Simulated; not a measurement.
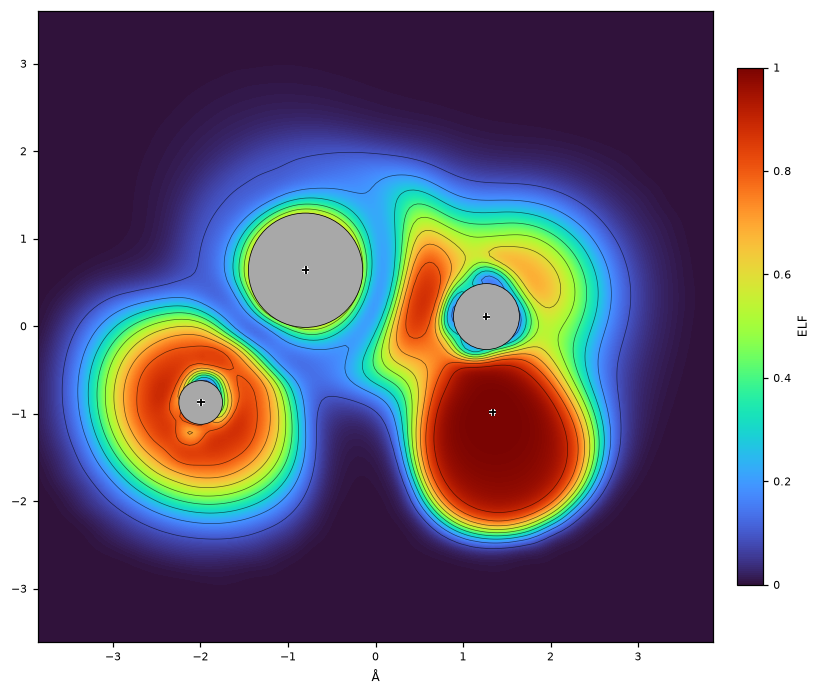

The ELF on a plane through atoms (crosses mark nuclei in the plane; grey discs cover the cores).

These are results of an electronic-structure code, isolated molecule in a Gaussian basis; Kohn-Sham density functional theory, functional PBE0, not measurements.

Candidates:
A. CH₃NSi
B. C₃H₉KN (charge +1)
C. CH₃F₃Sn

**Which candidate gave the map?**

Candidate C: CH₃F₃Sn on the plane of atoms Sn5, C1 and H8, which holds C, F, Sn and H. Sn–F (1.93 Å): the ELF peaks at about 0.80 in the valence shell of F, 0.5 Å from its nucleus, and drops to about 0.15 between the two atoms. C–Sn (2.13 Å): the ELF peaks at about 0.85 in the valence shell of C, 0.7 Å from its nucleus, and drops to about 0.20 between the two atoms.

Timing: 3 timed runs behind this needed 1.4 to 5.7 s of wall time each, on 2 threads of AMD EPYC 9R45 (Zen 5) or Intel Xeon Platinum 8488C (Sapphire Rapids). Shared hosts; development build.
